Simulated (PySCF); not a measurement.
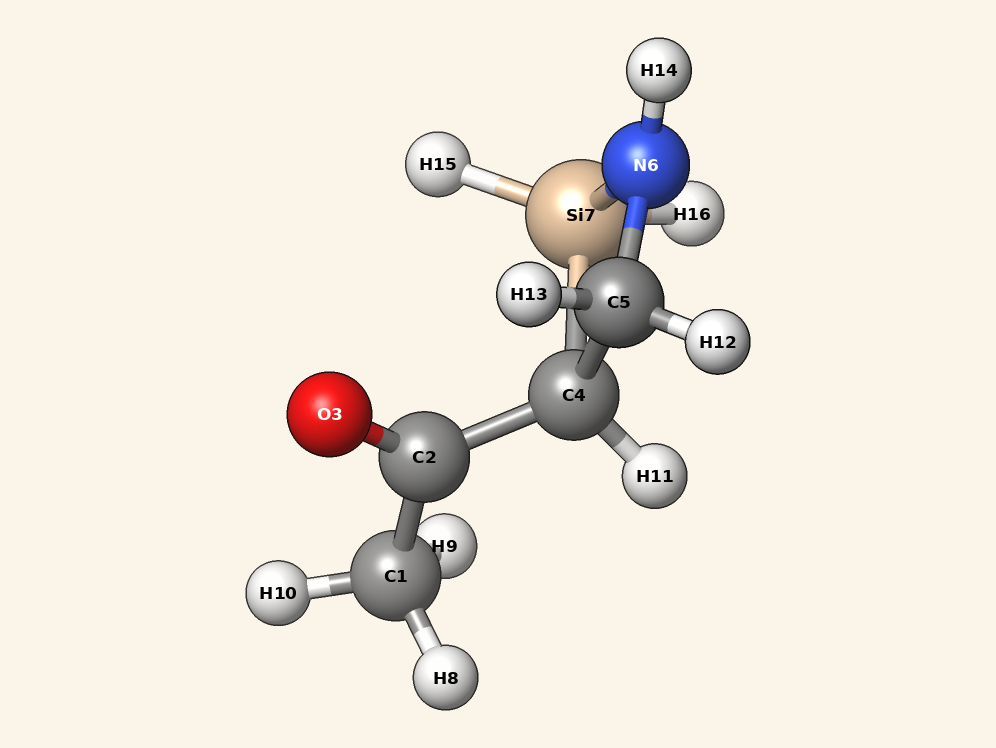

Computed geometry: GFN2-xTB optimisation. No frequency run is at hand to confirm it as a minimum. Properties computed with B3LYP/pcJ-1 indirect spin-spin coupling, non-relativistic, gas phase (PySCF 2.14.0). Isotopes: 13C, 1H, 15N, 17O, 29Si.

Give the spin–spin coupling constants of these pairs, with the number of bonds between them: C4/Si7, C5/N6, N6/H14, Si7/H15, C4/N6, C5/Si7, N6/H16, N6/H12, Si7/H11, O3/Si7, Si7/H12, Si7/H13.

```
    pair  bonds apart  J (Hz)
 C4, Si7            1   −29.6
  C5, N6            1    −7.6
 N6, H14            1   −87.0
Si7, H15            1  −236.4
  C4, N6            2    −2.9
 C5, Si7            2     7.6
 N6, H16            2    −7.0
 N6, H12            2    −2.5
Si7, H11            2     8.1
 O3, Si7            3     2.3
Si7, H12            3   −10.2
Si7, H13            3    −1.1
```

The geometry is semi-empirical. Around Si such bond lengths and angles can be off by a tenth of an ångström or more and by several degrees, and values that hang on the shape move with them.

The B3LYP/pcJ-1 indirect spin-spin coupling run behind this (16 atoms in its input) took 2.5 min on one thread of Arm Neoverse N1, with a peak memory of 1.1 GiB. The host was shared with other jobs, which can slow a run.
